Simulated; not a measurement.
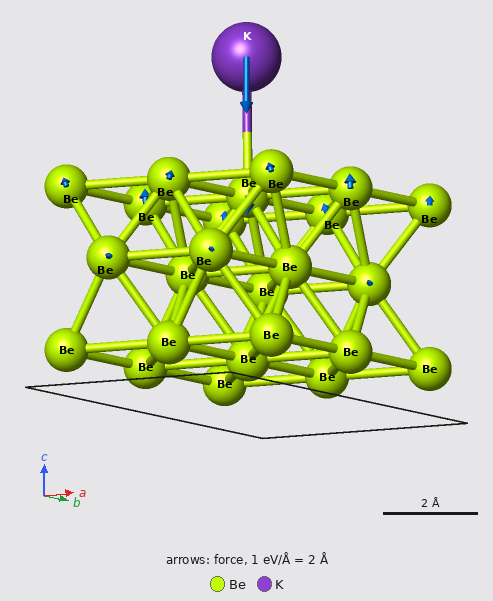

Starting geometry of a slab of composition KBe18 with the computed forces as blue arrows. A ball-and-stick model of the cell of the calculation, outlined in the plane, without the vacuum (origin shifted), seen from a free direction.

It is K on Be(0001), set down by a guess. The run was meant to prepare an end point of a later path (adatom hop) calculation, from a guessed geometry; whether the relaxed structure still is that end point isn't judged here. 6 atoms are held fixed.

Level of theory: DFT LDA, scalar-relativistic, plane waves, PAW.

Input
```yaml
crystal:
  lattice:
    - [4.58, 0.0, 0.0]
    - [3.435, 5.949595, 0.0]
    - [0.0, 0.0, 15.58843]
  atoms:
    - { symbol: Be, position: [0.0, 0.0, 0.0641501] }
    - { symbol: Be, position: [0.5, 0.0, 0.0641501] }
    - { symbol: Be, position: [0.0, 0.3333333, 0.0641501] }
    - { symbol: Be, position: [0.5, 0.3333333, 0.0641501] }
    - { symbol: Be, position: [0.0, 0.6666667, 0.0641501] }
    - { symbol: Be, position: [0.5, 0.6666667, 0.0641501] }
    - { symbol: Be, position: [-0.1666667, 0.2222222, 0.1792493] }
    - { symbol: Be, position: [0.3333333, 0.2222222, 0.1792493] }
    - { symbol: Be, position: [-0.1666667, 0.5555556, 0.1792493] }
    - { symbol: Be, position: [0.3333333, 0.5555556, 0.1792493] }
    - { symbol: Be, position: [-0.1666667, 0.8888889, 0.1792493] }
    - { symbol: Be, position: [0.3333333, 0.8888889, 0.1792493] }
    - { symbol: Be, position: [0.0, 0.0, 0.2943484] }
    - { symbol: Be, position: [0.5, 0.0, 0.2943484] }
    - { symbol: Be, position: [0.0, 0.3333333, 0.2943484] }
    - { symbol: Be, position: [0.5, 0.3333333, 0.2943484] }
    - { symbol: Be, position: [0.0, 0.6666667, 0.2943484] }
    - { symbol: Be, position: [0.5, 0.6666667, 0.2943484] }
    - { symbol: K, position: [-0.0097384, 0.6683213, 0.4900064] }
basis:
  ecutwfc: 420.0
kpoints:
  mp_grid: { grid: [4, 3, 1] }
hamiltonian:
  xc: lda
scf:
  occupations: { method: fermi_dirac, width: 0.05 }
  lower_state_search: "off"
relax:
  f_tol: 0.03
  max_steps: 60
  adjacent_minimum: "off"
  constraints: [{ sites: [0, 1, 2, 3, 4, 5] }]
```

Command:
```bash
dft run input.yaml --threads 1 --pin off --max-ram 3072MiB --backend cpu --events-out ev --progress --plain --runs-dir out
```

### What follows when this structure is relaxed?

It isn't relaxed: the largest force vector, on K19, is 0.62 eV/Å. The atoms end up moving mostly along the starting forces (cosine between the two patterns 0.93). The atom that moves furthest is K19 (0.42 Å along the normal (−c)). By element the largest moves are K 0.42 Å, Be 0.13 Å. The cell doesn't change. Among the contacts that change: Be17–K19 3.050 → 2.759 Å, Be10–Be17 2.229 → 2.151 Å, Be11–Be17 2.229 → 2.161 Å, Be9–Be11 2.290 → 2.326 Å. Over 3 accepted moves (4 points after the start) the energy falls by 0.184 eV per cell of the calculation. Largest force component: 0.62 eV/Å at the start, 0.029 eV/Å at the end. 1 step only repeated the SCF at the same geometry.

Limits of the set-up: the periodic images lie only 4.6 Å apart, so the values are limited by the cell's size.

Cost: a run of the LDA relaxation behind this (19 atoms in its input) needed 34 s on one thread of Arm Neoverse V1. The host was shared, so the time is rough. The program was a development build.
